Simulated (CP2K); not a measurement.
**CH5BN2 (SMILES B1NCN1): PM6**

Aim: the vertical ionisation energy of CH5BN2 at PM6, from 2 runs. 

The calculation is run with CP2K 2026.2.

1 further run of the same task is left out (it didn't finish). Runs told in other sessions of the task aren't counted.

**1. The system as given**

CH5BN2: 9 atoms, total charge 0, spin state singlet. SMILES: `B1NCN1`. The coordinates come from a PBE0-D4/def2-TZVP relaxation.

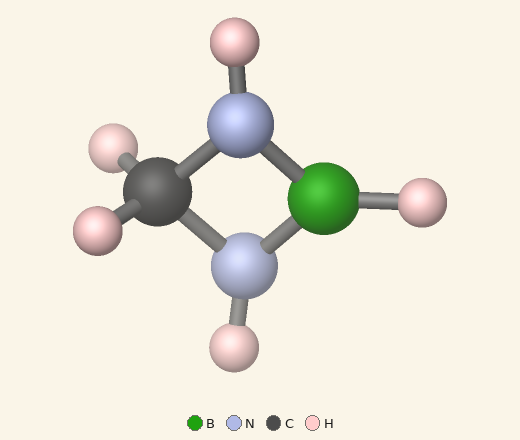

Viewed from a chosen angle; boron green, nitrogen light blue, carbon dark grey, hydrogen pink.

**2. A single-point energy at PM6**

File molecule.inp:

```
&GLOBAL
   PROJECT_NAME molecule
   RUN_TYPE ENERGY
   PRINT_LEVEL MEDIUM
&END GLOBAL

&FORCE_EVAL
   METHOD QUICKSTEP
   &DFT
      &QS
         METHOD PM6
         EPS_DEFAULT 1.0E-10
         &SE
            &COULOMB
               CUTOFF [angstrom] 50
               RC_RANGE [angstrom] 0
            &END COULOMB
            &EXCHANGE
               CUTOFF [angstrom] 50
               RC_RANGE [angstrom] 0
            &END EXCHANGE
         &END SE
      &END QS
      &POISSON
         PERIODIC NONE
         POISSON_SOLVER ANALYTIC
      &END POISSON
      &SCF
         SCF_GUESS ATOMIC
         EPS_SCF 1.0E-06
         MAX_SCF 30
         &OT
            MINIMIZER DIIS
            PRECONDITIONER FULL_ALL
         &END OT
         &OUTER_SCF
            EPS_SCF 1.0E-06
            MAX_SCF 5
         &END OUTER_SCF
      &END SCF
      &PRINT
         &MOMENTS
            PERIODIC F
            REFERENCE COM
            MAX_MOMENT 1
         &END MOMENTS
         &MO_CUBES
            NLUMO 3
            NHOMO -1
            WRITE_CUBE F
         &END MO_CUBES
         &HIRSHFELD OFF
         &END HIRSHFELD
      &END PRINT
   &END DFT
   &SUBSYS
      &CELL
         ABC 11.4 11.6 10.1
         PERIODIC NONE
      &END CELL
      &COORD
         B     -0.538100     0.903800    -0.424200
         N      0.763900     0.350100    -0.630900
         C      0.430100    -0.702400     0.322000
         N     -0.891500    -0.116200     0.513500
         H     -1.109600     1.851900    -0.864600
         H      1.686500     0.722000    -0.761500
         H      0.420000    -1.707100    -0.117100
         H      1.046900    -0.704100     1.228600
         H     -1.719800    -0.644400     0.717000
      &END COORD
      &TOPOLOGY
         &CENTER_COORDINATES
         &END CENTER_COORDINATES
      &END TOPOLOGY
   &END SUBSYS
&END FORCE_EVAL
```

Command:

```console
$ OMP_NUM_THREADS=1 cp2k.psmp molecule.inp > molecule.out
```

Log:

```text
CP2K| version string:                                       CP2K version 2026.2
[...]
 GLOBAL| Method name                                                        CP2K
[...]
 GLOBAL| Run type                                                         ENERGY
[...]
                             - Atoms:                                          9
[...]
                             - Spherical basis functions:                     21
[...]
 Number of electrons:                                                         22
[...]
     1 OT DIIS     0.15E+00    0.0     0.42135654       -17.6301219790 -1.76E+01
[...]
     6 OT DIIS     0.15E+00    0.0     0.00000057       -22.2423303370 -2.18E-10
  *** SCF run converged in     6 steps ***
  Core-core repulsion energy [eV]:                           1386.87006842596588
  Core Hamiltonian energy [eV]:                              -962.40251137357427
  Two-electron integral energy [eV]:                        -2059.42429143266600
  Electronic energy [eV]:                                   -1992.11465708990727
  Total energy [eV]:                                         -605.24458866394150
  Atomic reference energy [eV]:                               605.26801134738616
  Heat of formation [kcal/mol]:                                 0.54013995472373
[...]
 SE_DIPOLE| Moment [Debye]         -0.81199223       1.34689480      -0.62645106
 SE_DIPOLE| Derivative [a.u.]       0.00000000       0.00000000       0.00000000
 *** WARNING in qs_scf_post_se.F:140 :: Printing of MO cube files not ***
 *** implemented for Semi-Empirical method.                           ***
 ENERGY| Total FORCE_EVAL ( QS ) energy [hartree]            -22.242330336981894
[...]
```

Wall time 0.54 s (1 thread of Arm Neoverse V1, shared host).

**3. The doublet cation**

File mol.inp:

```
&GLOBAL
  PROJECT_NAME mol
  RUN_TYPE ENERGY
  PRINT_LEVEL MEDIUM
&END

&FORCE_EVAL
  METHOD Quickstep
  &DFT
    CHARGE 1
    MULTIPLICITY 2
    SPIN_POLARIZED T
    &QS
      METHOD PM6
      EPS_DEFAULT 1.0E-10
      &SE
        &COULOMB
          CUTOFF [angstrom] 50
          RC_RANGE [angstrom] 0
        &END
        &EXCHANGE
          CUTOFF [angstrom] 50
          RC_RANGE [angstrom] 0
        &END
      &END
    &END
    &POISSON
      PERIODIC NONE
      POISSON_SOLVER ANALYTIC
    &END
    &SCF
      SCF_GUESS ATOMIC
      EPS_SCF 1.0E-06
      MAX_SCF 30
      &OT ON
        MINIMIZER DIIS
        PRECONDITIONER FULL_ALL
      &END
      &OUTER_SCF
        EPS_SCF 1.0E-06
        MAX_SCF 5
      &END
    &END
    &PRINT
      &MOMENTS
        PERIODIC F
        REFERENCE COM
        MAX_MOMENT 1
      &END
      &MO_CUBES
        NLUMO 3
        NHOMO -1
        WRITE_CUBE F
      &END
      &HIRSHFELD OFF
      &END
    &END
  &END
  &SUBSYS
    &CELL
      ABC [angstrom] 11.4 11.6 10.1
      PERIODIC NONE
    &END
    &COORD
      B     -0.538100     0.903800    -0.424200
      N      0.763900     0.350100    -0.630900
      C      0.430100    -0.702400     0.322000
      N     -0.891500    -0.116200     0.513500
      H     -1.109600     1.851900    -0.864600
      H      1.686500     0.722000    -0.761500
      H      0.420000    -1.707100    -0.117100
      H      1.046900    -0.704100     1.228600
      H     -1.719800    -0.644400     0.717000
    &END
    &TOPOLOGY
      &CENTER_COORDINATES
      &END
    &END
  &END
&END
```

Command:

```console
$ OMP_NUM_THREADS=1 cp2k.psmp -i mol.inp -o mol.out
```

Log:

```text
CP2K| version string:                                       CP2K version 2026.2
[...]
 GLOBAL| Method name                                                        CP2K
[...]
 GLOBAL| Run type                                                         ENERGY
[...]
                             - Atoms:                                          9
[...]
                             - Spherical basis functions:                     21
[...]
 Number of electrons:                                                         11
[...]
     1 OT DIIS     0.15E+00    0.0     0.20507054       -17.2822174814 -1.73E+01
[...]
    27 OT DIIS     0.15E+00    0.0     0.00000068       -21.9115219395 -3.48E-10
  *** SCF run converged in    27 steps ***
  Core-core repulsion energy [eV]:                           1386.87006842596588
  Core Hamiltonian energy [eV]:                              -924.79617838651836
  Two-electron integral energy [eV]:                        -2116.63344883446098
  Electronic energy [eV]:                                   -1983.11290280374874
  Total energy [eV]:                                         -596.24283437778308
  Atomic reference energy [eV]:                               605.26801134738616
  Heat of formation [kcal/mol]:                               208.12554168863355
[...]
 SE_DIPOLE| Moment [Debye]         -0.67963945       1.13521535      -0.53110542
 SE_DIPOLE| Derivative [a.u.]       0.00000000       0.00000000       0.00000000
 *** WARNING in qs_scf_post_se.F:140 :: Printing of MO cube files not ***
 *** implemented for Semi-Empirical method.                           ***
 ENERGY| Total FORCE_EVAL ( QS ) energy [hartree]            -21.911521939525493
[...]
```

It took 1.2 s on 1 thread of Arm Neoverse V1, shared host.

**4. Outcome**

Level: PM6.

| quantity | value |
| --- | --- |
| singlet CH5BN2: total energy | -22.24233 Eh |
| singlet CH5BN2: dipole moment | 1.69 D |
| singlet CH5BN2: heat of formation | 0.5 kcal/mol |
| doublet cation: total energy | -21.91152 Eh |
| doublet cation: heat of formation | 208.1 kcal/mol |
| vertical ionisation energy (to the doublet cation) | 9.002 eV |

**Reading.** Removing an electron at fixed nuclei costs 9.00 eV (869 kJ/mol).
